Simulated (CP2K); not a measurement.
# PM3 run of [C4H3]− (SMILES [C-]#CC=C)

Aim: the vertical ionisation energy of [C4H3]− at PM3, from 2 runs. 

The calculation is run with CP2K 2026.2.

4 further runs of the same task are left out: 1 that didn't finish, 3 set aside as unsound or not needed.

### 1 Starting point

The species is [C4H3]− (7 atoms), meant as a singlet with charge -1. As SMILES, `[C-]#CC=C`. Geometry: relaxed at GFN2-xTB.

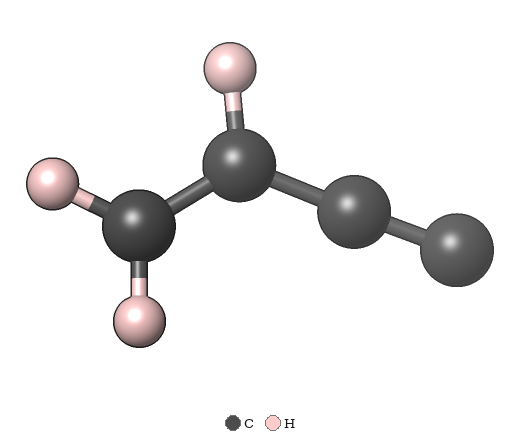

Viewed from a chosen angle; carbon dark grey, hydrogen pink.

### 2 Energy and forces at PM3

The input, job.inp:

```
&FORCE_EVAL
    METHOD QUICKSTEP
    &DFT
        CHARGE -1
        &QS
            METHOD PM3
            EPS_DEFAULT 1.0E-10
            &SE
                &COULOMB
                    CUTOFF [angstrom] 50
                    RC_RANGE [angstrom] 0
                &END COULOMB
                &EXCHANGE
                    CUTOFF [angstrom] 50
                    RC_RANGE [angstrom] 0
                &END EXCHANGE
            &END SE
        &END QS
        &POISSON
            PERIODIC NONE
            POISSON_SOLVER ANALYTIC
        &END POISSON
        &SCF
            SCF_GUESS ATOMIC
            EPS_SCF 1.0E-07
            MAX_SCF 30
            &OT
                MINIMIZER DIIS
                PRECONDITIONER FULL_ALL
            &END OT
            &OUTER_SCF
                EPS_SCF 1.0E-07
                MAX_SCF 10
            &END OUTER_SCF
        &END SCF
        &PRINT
            &MOMENTS
                PERIODIC F
                REFERENCE COM
                MAX_MOMENT 1
            &END MOMENTS
            &MO_CUBES
                NLUMO 5
                NHOMO -1
                WRITE_CUBE F
            &END MO_CUBES
            &HIRSHFELD OFF
            &END HIRSHFELD
        &END PRINT
    &END DFT
    &SUBSYS
        &CELL
            ABC 12.9 14.1 12
            PERIODIC NONE
        &END CELL
        &COORD
            C      0.293800    -2.354170     1.130910
            C      0.337710    -1.207660     0.651460
            C      0.428790     0.087130     0.117290
            C     -0.540160     0.763980    -0.529060
            H      1.396150     0.605960     0.239620
            H     -0.395300     1.769530    -0.917410
            H     -1.521000     0.335230    -0.692800
        &END COORD
        &TOPOLOGY
            &CENTER_COORDINATES
            &END CENTER_COORDINATES
        &END TOPOLOGY
    &END SUBSYS
    &PRINT
        &FORCES ON
        &END FORCES
    &END PRINT
&END FORCE_EVAL
&GLOBAL
    PROJECT job
    RUN_TYPE ENERGY_FORCE
    PRINT_LEVEL MEDIUM
&END GLOBAL
```

Launch:

```console
OMP_NUM_THREADS=1 cp2k.psmp -i job.inp > job.out 2>&1
```

Log:

```text
CP2K| version string:                                       CP2K version 2026.2
[...]
 GLOBAL| Method name                                                        CP2K
[...]
 GLOBAL| Run type                                                   ENERGY_FORCE
[...]
                             - Atoms:                                          7
[...]
                             - Spherical basis functions:                     19
[...]
 Number of electrons:                                                         20
[...]
     1 OT DIIS     0.15E+00    0.0     0.45707592       -14.3787095232 -1.44E+01
[...]
     9 OT DIIS     0.15E+00    0.0     0.00000003       -18.9964661177 -1.17E-12
  *** SCF run converged in     9 steps ***
  Core-core repulsion energy [eV]:                            931.72723901716950
  Core Hamiltonian energy [eV]:                              -809.60683789934478
  Two-electron integral energy [eV]:                        -1278.08106513117446
  Electronic energy [eV]:                                   -1448.64737046493201
  Total energy [eV]:                                         -516.92013144776251
  Atomic reference energy [eV]:                               520.55966488557021
  Heat of formation [kcal/mol]:                                83.92964157808981
[...]
 SE_DIPOLE| Moment [Debye]          0.04134309      -5.50156475       2.41224202
 SE_DIPOLE| Derivative [a.u.]       0.00000000       0.00000000       0.00000000
 *** WARNING in qs_scf_post_se.F:140 :: Printing of MO cube files not ***
 *** implemented for Semi-Empirical method.                           ***
 ENERGY| Total FORCE_EVAL ( QS ) energy [hartree]            -18.996466117735409
 FORCES| Atomic forces [hartree/bohr]
 FORCES|   Atom     x               y               z               |f|
 FORCES|      1  6.65542481E-04  3.27918957E-02 -1.37611464E-02   3.55685327E-02
 FORCES|      2 -6.34237701E-04 -1.90463433E-02  7.61765977E-03   2.05230162E-02
 FORCES|      3 -3.36326769E-03 -4.89458763E-04 -8.53990178E-04   3.50434568E-03
 FORCES|      4  5.39268972E-03 -8.05502974E-03  5.62938506E-03   1.12095755E-02
 FORCES|      5 -8.44432494E-04 -3.84599953E-03  1.32758684E-03   4.15538993E-03
 FORCES|      6 -8.70901791E-04 -2.82250413E-03  9.00211347E-04   3.08794106E-03
 FORCES|      7 -3.45392525E-04  1.46743982E-03 -8.59706451E-04   1.73544542E-03
 FORCES| Sum    -3.46944695E-18  7.07767178E-16  2.77555756E-16
 FORCES| Total atomic force                                       7.60252335E-16
[...]
```

It took 1.1 s on 1 thread of Intel Xeon 6975P-C (Granite Rapids), shared host; peak memory 0.19 GiB.

### 3 Doublet neutral C4H3 at the same level

The input, job.inp:

```
&GLOBAL
   PROJECT job
   RUN_TYPE ENERGY_FORCE
   PRINT_LEVEL MEDIUM
&END GLOBAL
&FORCE_EVAL
   METHOD QUICKSTEP
   &DFT
      MULTIPLICITY 2
      UKS T
      ! Quickstep
      &QS
         METHOD PM3
         EPS_DEFAULT 1.0E-10
         &SE
            &COULOMB
               CUTOFF [angstrom] 50
               RC_RANGE [angstrom] 0
            &END COULOMB
            &EXCHANGE
               CUTOFF [angstrom] 50
               RC_RANGE [angstrom] 0
            &END EXCHANGE
         &END SE
      &END QS
      ! isolated system
      &POISSON
         PERIODIC NONE
         POISSON_SOLVER ANALYTIC
      &END POISSON
      &SCF
         SCF_GUESS ATOMIC
         EPS_SCF 1.0E-07
         MAX_SCF 30
         &OT
            MINIMIZER DIIS
            PRECONDITIONER FULL_ALL
         &END OT
         &OUTER_SCF
            EPS_SCF 1.0E-07
            MAX_SCF 5
         &END OUTER_SCF
      &END SCF
      &PRINT
         &MOMENTS
            PERIODIC F
            REFERENCE COM
            MAX_MOMENT 1
         &END MOMENTS
         &MO_CUBES
            NLUMO 3
            NHOMO -1
            WRITE_CUBE F
         &END MO_CUBES
         &HIRSHFELD OFF
         &END HIRSHFELD
      &END PRINT
   &END DFT
   &SUBSYS
      &CELL
         ABC 12.9 14.1 12
         PERIODIC NONE
      &END CELL
      &COORD
         C      0.293800    -2.354170     1.130910
         C      0.337710    -1.207660     0.651460
         C      0.428790     0.087130     0.117290
         C     -0.540160     0.763980    -0.529060
         H      1.396150     0.605960     0.239620
         H     -0.395300     1.769530    -0.917410
         H     -1.521000     0.335230    -0.692800
      &END COORD
      &TOPOLOGY
         &CENTER_COORDINATES
         &END CENTER_COORDINATES
      &END TOPOLOGY
   &END SUBSYS
   &PRINT
      &FORCES ON
      &END FORCES
   &END PRINT
&END FORCE_EVAL
```

Launch:

```console
OMP_NUM_THREADS=1 cp2k.psmp -i job.inp > job.out 2>&1
```

Log:

```text
CP2K| version string:                                       CP2K version 2026.2
[...]
 GLOBAL| Method name                                                        CP2K
[...]
 GLOBAL| Run type                                                   ENERGY_FORCE
[...]
                             - Atoms:                                          7
[...]
                             - Spherical basis functions:                     19
[...]
 Number of electrons:                                                         10
[...]
     1 OT DIIS     0.15E+00    0.0     0.23118071       -14.2667550979 -1.43E+01
[...]
    17 OT DIIS     0.15E+00    0.0     0.00000004       -18.8767565755 -9.76E-12
  *** SCF run converged in    17 steps ***
  Core-core repulsion energy [eV]:                            931.72723901716950
  Core Hamiltonian energy [eV]:                              -774.33040388957033
  Two-electron integral energy [eV]:                        -1342.11900854192709
  Electronic energy [eV]:                                   -1445.38990816053388
  Total energy [eV]:                                         -513.66266914336427
  Atomic reference energy [eV]:                               520.55966488557021
  Heat of formation [kcal/mol]:                               159.04851281092724
[...]
 SE_DIPOLE| Moment [Debye]          0.34924729      -3.73846189       1.74853696
 SE_DIPOLE| Derivative [a.u.]       0.00000000       0.00000000       0.00000000
 *** WARNING in qs_scf_post_se.F:140 :: Printing of MO cube files not ***
 *** implemented for Semi-Empirical method.                           ***
 ENERGY| Total FORCE_EVAL ( QS ) energy [hartree]            -18.876756575524542
 FORCES| Atomic forces [hartree/bohr]
 FORCES|   Atom     x               y               z               |f|
 FORCES|      1 -2.57930030E-03 -5.93129179E-02  2.46793594E-02   6.42942128E-02
 FORCES|      2  7.64068619E-05  1.02161007E-01 -4.43120282E-02   1.11357232E-01
 FORCES|      3  3.31946073E-02 -4.65074211E-02  3.23074304E-02   6.56398677E-02
 FORCES|      4 -2.73588847E-02  7.90088219E-03 -1.31840658E-02   3.13807601E-02
 FORCES|      5  6.66834564E-05 -4.01430216E-03  1.74295521E-03   4.37686662E-03
 FORCES|      6 -1.09969560E-04 -7.92931517E-04  2.89553876E-04   8.51278534E-04
 FORCES|      7 -3.28954304E-03  5.65683573E-04 -1.52320487E-03   3.66895685E-03
 FORCES| Sum     1.17961196E-16 -1.73472348E-16 -1.04083409E-16
 FORCES| Total atomic force                                       2.34181244E-16
[...]
```

Run time: 2 s. Hardware: 1 thread of Intel Xeon 6975P-C (Granite Rapids), shared host; peak memory 0.18 GiB.

### 4 Summary of results

At PM3:

| quantity | value |
| --- | --- |
| singlet [C4H3]−: total energy | -18.99647 Eh |
| singlet [C4H3]−: heat of formation at this unrelaxed shape | 83.9 kcal/mol |
| singlet [C4H3]−: largest force on an atom | 1.829 eV/Å |
| doublet neutral C4H3: total energy | -18.87676 Eh |
| doublet neutral C4H3: dipole moment | 4.14 D |
| doublet neutral C4H3: heat of formation at this unrelaxed shape | 159.0 kcal/mol |
| doublet neutral C4H3: largest force on an atom | 5.726 eV/Å |
| vertical detachment energy (to the doublet neutral) | 3.257 eV |

The vertical ionisation energy comes to 3.26 eV (75 kcal/mol). The largest force (singlet [C4H3]−) is 1.83 eV/Å: the shape isn't a stationary point for this species at this level.
